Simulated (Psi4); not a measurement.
**CH3FSb (SMILES [CH3][Sb][F]): U-revPBE/def2-SVP (core potential)**

Aim: the energy change on altering one bond length of CH3FSb at U-revPBE/def2-SVP (core potential), from 2 runs. 

Program for the calculation: Psi4 1.11.

1 further run of the same task is left out (it didn't finish).

**1. The structure to begin with**

CH3FSb has 6 atoms, charge 0, and is taken as a doublet. SMILES: `[CH3][Sb][F]`. The shape is that of a PBE0-D4/def2-TZVP optimisation.

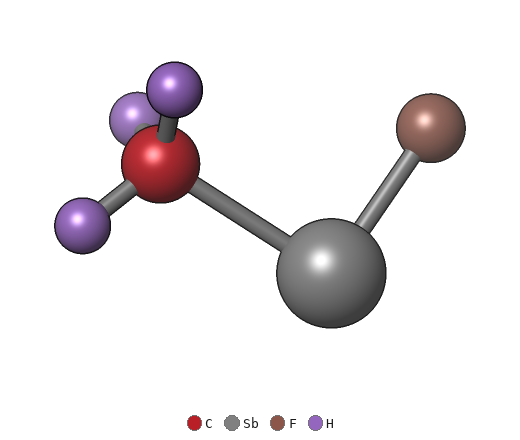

Viewed from a chosen angle; carbon red, antimony grey, fluorine brown, hydrogen purple.

**2. A single-point energy at U-revPBE/def2-SVP (core potential)**

Contents of job.dat:

```
memory 1600 MB

molecule molecule1 {
  0 2
  C     -0.347900     0.311200    -0.427100
  Sb    -0.153500    -1.273300     1.003300
  F      1.685400    -0.844100     1.388600
  H     -1.357900     0.308400    -0.842100
  H      0.375100     0.165900    -1.230600
  H     -0.159100     1.267800     0.061800
  units angstrom
  symmetry c1
  no_reorient
  no_com
}

set globals {
  basis                def2-SVP
  reference            uks
  puream               true
  e_convergence        1e-09
  d_convergence        1e-08
  scf_type             pk
  dft_radial_points    99
  dft_spherical_points 590
  maxiter              200
}

e, wfn = energy("revpbe", return_wfn=True)
oeprop(wfn, "LOWDIN_CHARGES", "QUADRUPOLE", "DIPOLE")
```

Command:

```sh
psi4 job.dat job.out -n 1
```

job.out, cut to the lines that bear on the results:

```text
[...]
    !!!  WARNING: ECP capability is in beta. Please check occupations closely.  !!!
[...]
  Running in c1 symmetry.
[...]
  Nuclear repulsion =  127.929920742117162
[...]
  Multiplicity = 2
[...]
  Nalpha       = 21
  Nbeta        = 20
[...]
    Number of basis functions: 69
[...]
   @UKS iter   1:  -379.51105130445012   -1.58099e+00   1.26122e-02 DIIS/ADIIS
[...]
   @UKS iter  13:  -379.89029379605324   -2.61480e-12   2.78773e-09 DIIS
[...]
   @S^2 Observed:                7.524049595E-01
[...]
    Orbital Energies [Eh]
    ---------------------
    Alpha Occupied:
       1A    -24.220166     2A     -9.910670     3A     -5.513046
       4A     -3.784977     5A     -3.779931     6A     -3.776731
       7A     -1.229051     8A     -1.222086     9A     -1.219987
      10A     -1.215959    11A     -1.215487    12A     -0.989187
      13A     -0.633987    14A     -0.485815    15A     -0.372221
      16A     -0.369896    17A     -0.336311    18A     -0.316240
      19A     -0.312721    20A     -0.241880    21A     -0.165779
    Alpha Virtual:
      22A     -0.061745    23A      0.003653    24A      0.067906
      25A      0.101985    26A      0.105100    27A      0.183146
[...]
  @UKS Final Energy:  -379.89029379605324
   => Energetics <=
    Nuclear Repulsion Energy =            127.9299207421171616
    One-Electron Energy =                -867.4385754459708551
    Two-Electron Energy =                 396.0378513324251344
    DFT Exchange-Correlation Energy =     -36.4194904246246836
    Empirical Dispersion Energy =           0.0000000000000000
    VV10 Nonlocal Energy =                  0.0000000000000000
    Total Energy =                       -379.8902937960532427
[...]
 Multipole Moments:
 ------------------------------------------------------------------------------------
     Multipole            Electronic (a.u.)      Nuclear  (a.u.)        Total (a.u.)
 ------------------------------------------------------------------------------------
 L = 1.  Multiply by 2.5417464519 to convert [e a0] to [Debye]
 Dipole X            :        -16.7224244           15.8903290           -0.8320954
 Dipole Y            :         62.8898965          -62.8778022            0.0120942
 Dipole Z            :        -58.9312955           58.5811319           -0.3501635
 Magnitude           :                                                    0.9028530
 L = 2.  Multiply by 1.3450342976 to convert [e a0^2] to [Debye ang]
 Quadrupole XX       :       -132.4627136          103.0009438          -29.4617698
 Quadrupole XY       :         35.2045271          -33.9832626            1.2212645
[...]
```

Run time: 34 s. Hardware: 1 thread of AMD EPYC 7R43 (Zen 3), shared host; peak memory 0.81 GiB.

**3. The distorted shape: energy and forces at U-revPBE/def2-SVP (core potential)**

Contents of job.inp:

```
memory 1600 MB

molecule m {
  0 2
  C     -0.84111521     2.08520506    -2.15862281
  Sb    -0.29007296    -2.40618827     1.89596222
  F      3.18494441    -1.59511782     2.62407370
  H     -2.74973859     2.07991383    -2.94285916
  H      0.52515678     1.81062786    -3.67701775
  H     -0.48433492     3.89291707    -1.23473571
  units bohr
  symmetry c1
  no_reorient
  no_com
}

set {
  basis                def2-SVP
  reference            uks
  puream               true
  e_convergence        1e-09
  d_convergence        1e-08
  scf_type             pk
  dft_radial_points    99
  dft_spherical_points 590
  maxiter              200
}

energy_value, wavefunction = gradient("revpbe", return_wfn=True)
oeprop(wavefunction, "MAYER_INDICES", "LOWDIN_CHARGES", "WIBERG_LOWDIN_INDICES", title="REVPBE")
```

Command:

```sh
psi4 job.inp job.out -n 1
```

job.out, cut to the lines that bear on the results:

```text
[...]
    !!!  WARNING: ECP capability is in beta. Please check occupations closely.  !!!
[...]
  Running in c1 symmetry.
[...]
  Nuclear repulsion =  109.781911015081832
[...]
  Multiplicity = 2
[...]
  Nalpha       = 21
  Nbeta        = 20
[...]
    Number of basis functions: 69
[...]
   @UKS iter   1:  -379.33827025229721   -1.71993e+00   1.30489e-02 DIIS/ADIIS
[...]
   @UKS iter  17:  -379.82503066795152   -2.89901e-12   7.89120e-09 DIIS
[...]
   @S^2 Observed:                8.712467314E-01
[...]
  @UKS Final Energy:  -379.82503066795152
   => Energetics <=
    Nuclear Repulsion Energy =            109.7819110150818318
    One-Electron Energy =                -830.7640715556042323
    Two-Electron Energy =                 377.4552295754685929
    DFT Exchange-Correlation Energy =     -36.2980997028977015
    Empirical Dispersion Energy =           0.0000000000000000
    VV10 Nonlocal Energy =                  0.0000000000000000
    Total Energy =                       -379.8250306679515234
[...]
 Multipole Moments:
 ------------------------------------------------------------------------------------
     Multipole            Electronic (a.u.)      Nuclear  (a.u.)        Total (a.u.)
 ------------------------------------------------------------------------------------
 L = 1.  Multiply by 2.5417464519 to convert [e a0] to [Debye]
 Dipole X            :        -15.0127538           14.2372136           -0.7755401
 Dipole Y            :         49.0435195          -49.4037015           -0.3601820
 Dipole Z            :        -46.4272924           46.4174449           -0.0098476
 Magnitude           :                                                    0.8551553
[...]
  -Total Gradient:
     Atom            X                  Y                   Z
    ------   -----------------  -----------------  -----------------
       1        0.001117570193     0.009585137368    -0.007814605427
       2        0.021487325809    -0.021377404159     0.027002028352
       3       -0.019943253179    -0.003177660118    -0.005437651682
       4        0.011860893559     0.008156501920    -0.002044364652
       5       -0.010874172926     0.010806741867     0.002885010447
       6       -0.003635003040    -0.004018880315    -0.014563160637
[...]
```

Wall time 35 s (1 thread of AMD EPYC 7R43 (Zen 3), shared host); peak memory 0.74 GiB.

**4. Outcome**

At U-revPBE/def2-SVP (core potential):

| quantity | value |
| --- | --- |
| first shape: total energy | -379.89029 Eh |
| first shape: dipole moment | 2.29 D |
| first shape: HOMO energy (highest over α and β) | -4.51 eV |
| first shape: LUMO energy (lowest over α and β) | -3.22 eV |
| first shape: ⟨S²⟩ | 0.752 |
| distorted shape: total energy | -379.82503 Eh |
| distorted shape: dipole moment | 2.17 D |
| distorted shape: HOMO energy (highest over α and β) | -5.02 eV |
| distorted shape: LUMO energy (lowest over α and β) | -3.58 eV |
| distorted shape: ⟨S²⟩ | 0.871 |
| distorted shape: largest force on an atom | 2.087 eV/Å |
| energy change with the C1–Sb2 bond stretched from 2.143 to 3.215 Å | 1.776 eV |

In words: With the C1–Sb2 bond stretched from 2.143 to 3.215 Å the energy rises by 1.78 eV (171 kJ/mol). The first shape isn't relaxed at this level, so the change isn't measured from a minimum. ⟨S²⟩ (distorted shape) is 0.87 where a pure doublet has 0.75: the reference is spin-contaminated.
